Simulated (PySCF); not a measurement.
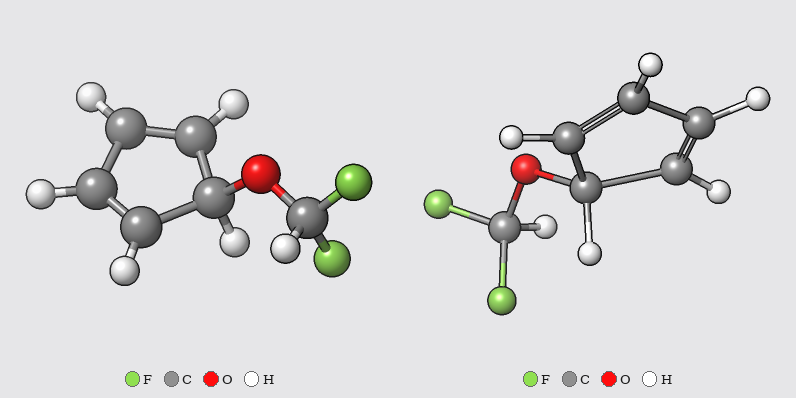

Both panels show the same species.

Geometry: a frame of a GFN2-xTB molecular-dynamics simulation, not a minimum.

What does the picture show?

Formula C6H6F2O. As SMILES it reads `FC(F)OC1C=CC=C1`. Independent rings (smallest set): 1 of 5 members. Among its groups: ether, alkene, C–F bond. Coordination: 2 C tetrahedral; 1 O bent; 4 C trigonal planar.

The PBE0/pcSseg-1 NMR shielding run behind this (15 atoms in its input) needed 67 s of wall time on one thread (processor not recorded).
